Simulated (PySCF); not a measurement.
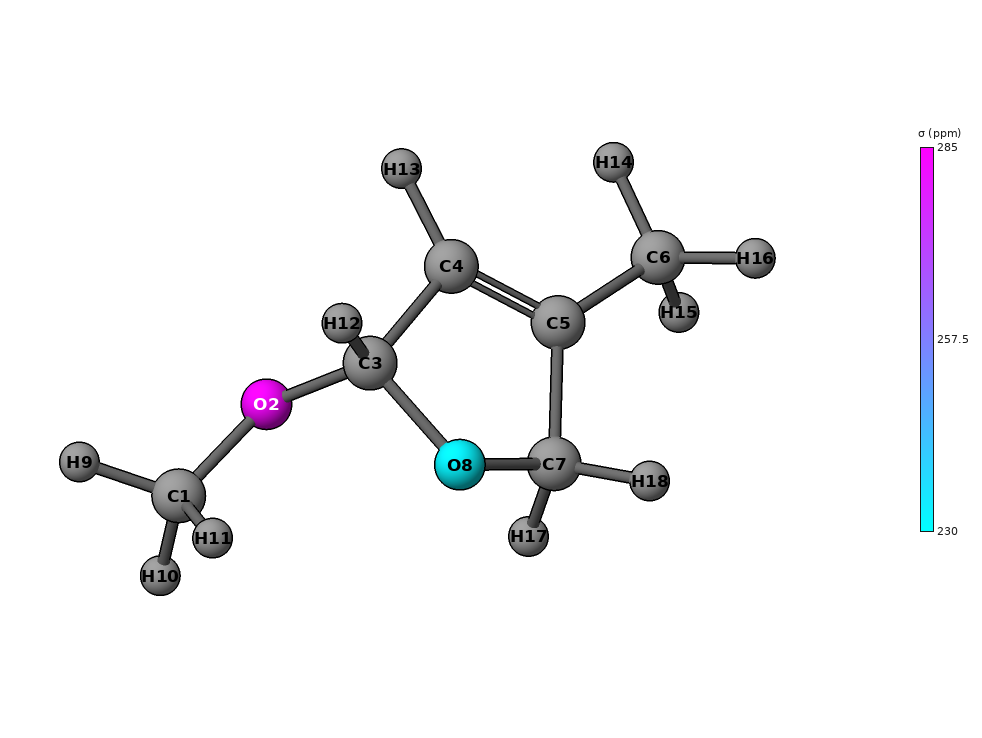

Atoms are coloured by their isotropic NMR shieldings (O only, the others grey). Geometry: a frame of a GFN2-xTB molecular-dynamics simulation, not a minimum. Level of theory: GIAO PBE0/pcSseg-1 NMR shielding, non-relativistic, gas phase (PySCF 2.14.0).

List the isotropic NMR shieldings of the O atoms.

| atom | σ (ppm) |
| --- | --- |
| O2 | 283.1 |
| O8 | 232.2 |

The PBE0/pcSseg-1 NMR shielding run behind this (18 atoms in its input) took 72 s (wall time) on one thread (processor not recorded).
